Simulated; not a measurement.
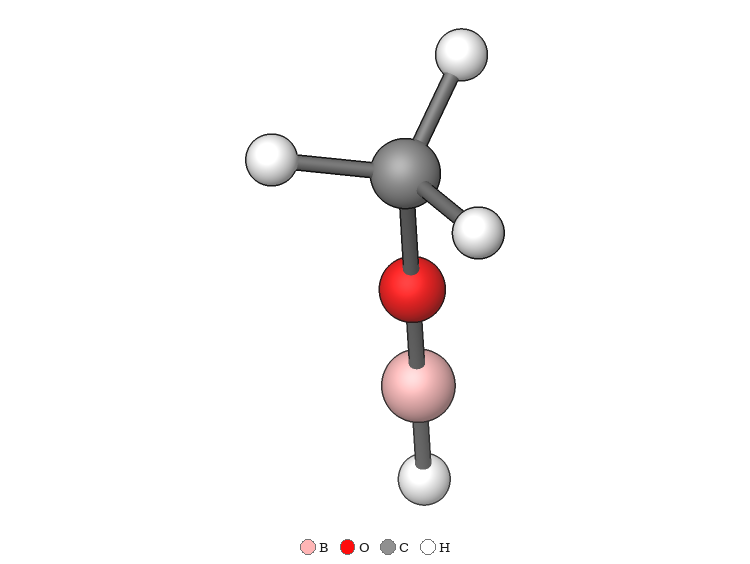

The picture shows a molecular structure as a ball-and-stick model. Every bond is drawn as one stick, whatever its order.

The species has charge +1 and is a spin singlet. The geometry was computed by an optimisation with PBE0-D4/def2-TZVP. No frequency run is at hand to confirm it as a minimum.

> Which formula does it have?

CH4BO(+), 7 atoms: 1 carbon, 4 hydrogen, 1 boron and 1 oxygen.

> Count the bonded pairs by element.

3 C–H, 1 B–O, 1 C–O, 1 B–H. Sticks follow a distance rule.

> How many atoms are distinct by symmetry?

5: 1 B, 1 O, 1 C, 1 H, 3 H.

> Which point group does it belong to?

C3v.

Cost: the PBE0-D4/def2-TZVP run behind this (7 atoms in its input) needed 10 s (wall time) on 2 threads of Arm Neoverse V1. The host was shared, and the program was a development build.
